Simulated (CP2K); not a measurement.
# C2H6AlN (SMILES CC#[N+][AlH3-]) at PBE0/TZV2P-MOLOPT-PBE0-GTH (core potential)

What is the energy change on altering one bond length of C2H6AlN at PBE0/TZV2P-MOLOPT-PBE0-GTH (core potential)? 

Program for the calculation: CP2K 2026.2.

6 further runs of the same task are left out: 2 that didn't finish, 4 set aside as unsound or not needed.

**1. The molecule**

C2H6AlN: 10 atoms, total charge 0, spin state singlet. As SMILES, `CC#[N+][AlH3-]`. Geometry: relaxed at PBE0-D4/def2-TZVP.

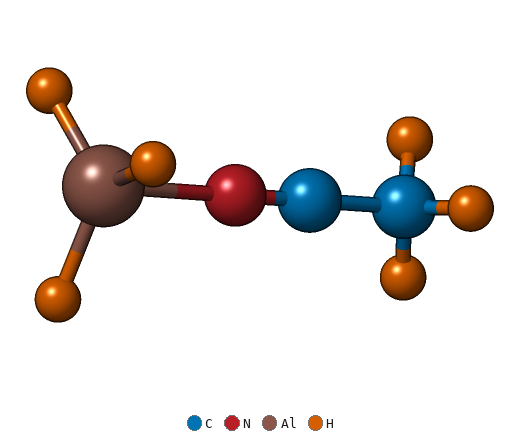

Viewed from a chosen angle; carbon blue, nitrogen red, aluminium brown, hydrogen orange.

**2. The energy at PBE0/TZV2P-MOLOPT-PBE0-GTH (core potential)**

The input, gas.inp:

```
&GLOBAL
   PROJECT gas
   RUN_TYPE ENERGY
   PRINT_LEVEL MEDIUM
&END
&FORCE_EVAL
   METHOD QUICKSTEP
   &DFT
      BASIS_SET_FILE_NAME BASIS_MOLOPT_UZH
      BASIS_SET_FILE_NAME BASIS_ADMM_UZH
      POTENTIAL_FILE_NAME POTENTIAL_UZH
      &QS
         METHOD GPW
         EPS_DEFAULT 1.0E-10
      &END
      &MGRID
         CUTOFF 400
         REL_CUTOFF 50
         NGRIDS 4
      &END
      &POISSON
         PERIODIC NONE
         POISSON_SOLVER MULTIPOLE
      &END
      &SCF
         SCF_GUESS ATOMIC
         EPS_SCF 1.0E-06
         MAX_SCF 40
         &OT
            MINIMIZER DIIS
            PRECONDITIONER FULL_SINGLE_INVERSE
         &END
         &OUTER_SCF
            EPS_SCF 1.0E-06
            MAX_SCF 10
         &END
      &END
      &XC
         &XC_FUNCTIONAL
            &PBE
               SCALE_X 0.75
               SCALE_C 1.0
            &END
         &END
         &HF
            FRACTION 0.25
            &SCREENING
               EPS_SCHWARZ 1.0E-09
            &END
            &MEMORY
               MAX_MEMORY 1050
            &END
         &END
      &END
      &AUXILIARY_DENSITY_MATRIX_METHOD
         ADMM_TYPE ADMMS
         EXCH_CORRECTION_FUNC PBEX
      &END
      &PRINT
         &MOMENTS
            PERIODIC F
            REFERENCE COM
            MAX_MOMENT 1
         &END
         &MO_CUBES
            NLUMO 5
            NHOMO -1
            WRITE_CUBE F
         &END
         &HIRSHFELD OFF
         &END
      &END
   &END
   &SUBSYS
      &CELL
         ABC 11.4 12.2 11.6
         PERIODIC NONE
      &END
      &COORD
         C     -0.999500     1.544300    -1.216600
         C     -0.344500     0.533500    -0.424400
         N      0.175300    -0.267700     0.204000
         Al     1.099600    -1.682300     1.317900
         H     -1.498900     2.258500    -0.560000
         H     -1.738400     1.077100    -1.869700
         H     -0.261100     2.069000    -1.825000
         H      0.538100    -2.991100     0.588600
         H      0.491000    -1.317100     2.752000
         H      2.621300    -1.275300     1.036200
      &END
      &TOPOLOGY
         &CENTER_COORDINATES
         &END
      &END
      &KIND C
         BASIS_SET ORB TZV2P-MOLOPT-PBE0-GTH-q4
         BASIS_SET AUX_FIT admm-tzp-q4
         POTENTIAL GTH-PBE0-q4
      &END
      &KIND N
         BASIS_SET ORB TZV2P-MOLOPT-PBE0-GTH-q5
         BASIS_SET AUX_FIT admm-tzp-q5
         POTENTIAL GTH-PBE0-q5
      &END
      &KIND Al
         BASIS_SET ORB TZV2P-MOLOPT-PBE0-GTH-q3
         BASIS_SET AUX_FIT admm-tzp-q3
         POTENTIAL GTH-PBE0-q3
      &END
      &KIND H
         BASIS_SET ORB TZV2P-MOLOPT-PBE0-GTH-q1
         BASIS_SET AUX_FIT admm-tzp-q1
         POTENTIAL GTH-PBE0-q1
      &END
   &END
&END
```

The run is started by

```sh
$ OMP_NUM_THREADS=1 cp2k.psmp -i gas.inp -o gas.out
```

Output:

```text
CP2K| version string:                                       CP2K version 2026.2
[...]
 GLOBAL| Method name                                                        CP2K
[...]
 GLOBAL| Run type                                                         ENERGY
[...]
 DFT| Spin restricted Kohn-Sham (RKS) calculation                            RKS
 DFT| Multiplicity                                                             1
[...]
 DFT| Charge                                                                   0
[...]
 FUNCTIONAL| PBE:
 QS| Method:                                                                 GPW
[...]
 QS| Density cutoff [a.u.]:                                                200.0
[...]
 QS| Relative density cutoff [a.u.]:                                        25.0
[...]
                             - Atoms:                                         10
[...]
                             - Spherical basis functions:                    200
[...]
 Number of electrons:                                                         22
[...]
     1 OT DIIS     0.80E-01   20.7     0.10499799       -24.1067114311 -2.41E+01
[...]
    32 OT DIIS     0.80E-01   15.3     0.00000082       -26.8941228894 -4.91E-10
  *** SCF run converged in    32 steps ***
[...]
  Overlap energy of the core charge distribution:               0.00001119117463
  Self energy of the core charge distribution:                -65.30928677939249
  Core Hamiltonian energy:                                     19.54647009761982
  Hartree energy:                                              27.68032615004325
  Exchange-correlation energy:                                 -6.78756439995822
  Hartree-Fock Exchange energy:                                -2.02407914891425
  Total energy:                                               -26.89412288942727
[...]
                     Mulliken Population Analysis
 #  Atom  Element  Kind  Atomic population                           Net charge
       1     C        1          4.149380                             -0.149380
       2     C        1          3.802997                              0.197003
       3     N        2          5.204106                             -0.204106
       4     Al       3          2.878711                              0.121289
       5     H        4          0.893947                              0.106053
       6     H        4          0.894057                              0.105943
       7     H        4          0.894058                              0.105942
       8     H        4          1.094786                             -0.094786
       9     H        4          1.094153                             -0.094153
      10     H        4          1.093804                             -0.093804
 # Total charge                             22.000000                  0.000000
[...]
  Dipole moment [Debye]
    X= -0.3807455E+01 Y=  0.5842728E+01 Z= -0.4595859E+01  Total=      8.3520124
[...]
 HOMO - LUMO gap [eV] :    6.388373
 ENERGY| Total FORCE_EVAL ( QS ) energy [hartree]            -26.894122889427273
[...]
```

Run time: 8.2 min. Hardware: 1 thread of Intel Xeon at 2.50GHz (Skylake/Cascade Lake), shared host; peak memory 1.5 GiB.

**3. The distorted shape**

The input, run.inp:

```
&GLOBAL
    PROJECT run
    RUN_TYPE ENERGY
    PRINT_LEVEL MEDIUM
&END GLOBAL
&FORCE_EVAL
    METHOD QUICKSTEP
    &DFT
        BASIS_SET_FILE_NAME BASIS_MOLOPT_UZH
        BASIS_SET_FILE_NAME BASIS_ADMM_UZH
        POTENTIAL_FILE_NAME POTENTIAL_UZH
        CHARGE 0
        MULTIPLICITY 1
        &QS
            METHOD GPW
            EPS_DEFAULT 1.0E-10
        &END QS
        ! plane-wave cutoff in Ry
        &MGRID
            CUTOFF 400
            REL_CUTOFF 50
            NGRIDS 4
        &END MGRID
        ! no periodic images
        &POISSON
            PERIODIC NONE
            POISSON_SOLVER MULTIPOLE
        &END POISSON
        &SCF
            SCF_GUESS ATOMIC
            EPS_SCF 1.0E-06
            MAX_SCF 150
            ADDED_MOS 5
            &DIAGONALIZATION
                ALGORITHM STANDARD
            &END DIAGONALIZATION
            &MIXING
                METHOD DIRECT_P_MIXING
                ALPHA 0.4
            &END MIXING
        &END SCF
        &XC
            &XC_FUNCTIONAL
                &PBE
                    SCALE_X 0.75
                    SCALE_C 1.0
                &END PBE
            &END XC_FUNCTIONAL
            &HF
                FRACTION 0.25
                &SCREENING
                    EPS_SCHWARZ 1.0E-09
                    SCREEN_ON_INITIAL_P F
                &END SCREENING
                &INTERACTION_POTENTIAL
                    POTENTIAL_TYPE COULOMB
                &END INTERACTION_POTENTIAL
                &MEMORY
                    MAX_MEMORY 1050
                &END MEMORY
            &END HF
        &END XC
        &AUXILIARY_DENSITY_MATRIX_METHOD
            ADMM_TYPE ADMMS
            EXCH_CORRECTION_FUNC PBEX
        &END AUXILIARY_DENSITY_MATRIX_METHOD
        &PRINT
            &MOMENTS
                PERIODIC F
                REFERENCE COM
                MAX_MOMENT 1
            &END MOMENTS
            &MO ON
                ENERGIES T
                OCCUPATION_NUMBERS T
                NDIGITS 6
                &EACH
                    QS_SCF 0
                &END EACH
                ADD_LAST NUMERIC
            &END MO
            &HIRSHFELD OFF
            &END HIRSHFELD
        &END PRINT
    &END DFT
    ! structure
    &SUBSYS
        ! vacuum box
        &CELL
            ABC [angstrom] 11.4 12.2 11.7
            PERIODIC NONE
        &END CELL
        &COORD
            C     -1.110281     1.465580    -1.125322
            C     -0.455281     0.454780    -0.333122
            N      0.064519    -0.346420     0.295278
            Al     0.988819    -1.761020     1.409178
            H     -1.609681     2.179780    -0.468722
            H     -1.849181     0.998380    -1.778422
            H     -0.261100     2.069000    -1.825000
            H      0.427319    -3.069820     0.679878
            H      0.380219    -1.395820     2.843278
            H      2.510519    -1.354020     1.127478
        &END COORD
        &TOPOLOGY
            &CENTER_COORDINATES
            &END CENTER_COORDINATES
        &END TOPOLOGY
        &KIND C
            BASIS_SET ORB TZV2P-MOLOPT-PBE0-GTH-q4
            BASIS_SET AUX_FIT admm-tzp-q4
            POTENTIAL GTH-PBE0-q4
        &END KIND
        &KIND N
            BASIS_SET ORB TZV2P-MOLOPT-PBE0-GTH-q5
            BASIS_SET AUX_FIT admm-tzp-q5
            POTENTIAL GTH-PBE0-q5
        &END KIND
        &KIND Al
            BASIS_SET ORB TZV2P-MOLOPT-PBE0-GTH-q3
            BASIS_SET AUX_FIT admm-tzp-q3
            POTENTIAL GTH-PBE0-q3
        &END KIND
        &KIND H
            BASIS_SET ORB TZV2P-MOLOPT-PBE0-GTH-q1
            BASIS_SET AUX_FIT admm-tzp-q1
            POTENTIAL GTH-PBE0-q1
        &END KIND
    &END SUBSYS
&END FORCE_EVAL
```

The run is started by

```sh
$ OMP_NUM_THREADS=1 cp2k.psmp run.inp > run.out
```

Output:

```text
CP2K| version string:                                       CP2K version 2026.2
[...]
 GLOBAL| Method name                                                        CP2K
[...]
 GLOBAL| Run type                                                         ENERGY
[...]
 DFT| Spin restricted Kohn-Sham (RKS) calculation                            RKS
 DFT| Multiplicity                                                             1
[...]
 DFT| Charge                                                                   0
[...]
 FUNCTIONAL| PBE:
 QS| Method:                                                                 GPW
[...]
 QS| Density cutoff [a.u.]:                                                200.0
[...]
 QS| Relative density cutoff [a.u.]:                                        25.0
[...]
                             - Atoms:                                         10
[...]
                             - Spherical basis functions:                    200
[...]
 Number of electrons:                                                         22
[...]
     1 P_Mix/Diag. 0.40E+00   20.4     2.26974452       -24.1187858654 -2.41E+01
[...]
    16 DIIS/Diag.  0.53E-06   15.1     0.00000070       -26.8814906041 -1.21E-12
  *** SCF run converged in    16 steps ***
[...]
  Overlap energy of the core charge distribution:               0.00001085184577
  Self energy of the core charge distribution:                -65.30928677939249
  Core Hamiltonian energy:                                     19.40135735077565
  Hartree energy:                                              27.78651229484812
  Exchange-correlation energy:                                 -6.74970770298760
  Hartree-Fock Exchange energy:                                -2.01037661920579
  Total energy:                                               -26.88149060411633
[...]
                     Mulliken Population Analysis
 #  Atom  Element  Kind  Atomic population                           Net charge
       1     C        1          4.174350                             -0.174350
       2     C        1          3.805349                              0.194651
       3     N        2          5.200985                             -0.200985
       4     Al       3          2.877966                              0.122034
       5     H        4          0.887748                              0.112252
       6     H        4          0.887845                              0.112155
       7     H        4          0.883259                              0.116741
       8     H        4          1.094758                             -0.094758
       9     H        4          1.094162                             -0.094162
      10     H        4          1.093579                             -0.093579
 # Total charge                             22.000000                 -0.000000
[...]
  Dipole moment [Debye]
    X= -0.3776517E+01 Y=  0.5852644E+01 Z= -0.4608911E+01  Total=      8.3521011
 ENERGY| Total FORCE_EVAL ( QS ) energy [hartree]            -26.881490604116326
[...]
```

Wall time 4.2 min (1 thread of Intel Xeon at 2.50GHz (Skylake/Cascade Lake), shared host); peak memory 1.5 GiB.

**4. Summary of results**

At PBE0/TZV2P-MOLOPT-PBE0-GTH (core potential):

| quantity | value |
| --- | --- |
| first shape: total energy | -26.89412 Eh |
| first shape: dipole moment | 8.35 D |
| first shape: HOMO energy | -7.15 eV |
| first shape: LUMO energy | -0.76 eV |
| first shape: HOMO–LUMO gap | 6.39 eV |
| distorted shape: total energy | -26.88149 Eh |
| distorted shape: dipole moment | 8.35 D |
| distorted shape: HOMO energy | -7.15 eV |
| distorted shape: LUMO energy | -1.02 eV |
| distorted shape: HOMO–LUMO gap | 6.14 eV |
| energy change with the C1–H7 bond stretched from 1.091 to 1.255 Å | 0.344 eV |

What this shows: With the C1–H7 bond stretched from 1.091 to 1.255 Å the energy rises by 0.34 eV (33.2 kJ/mol).
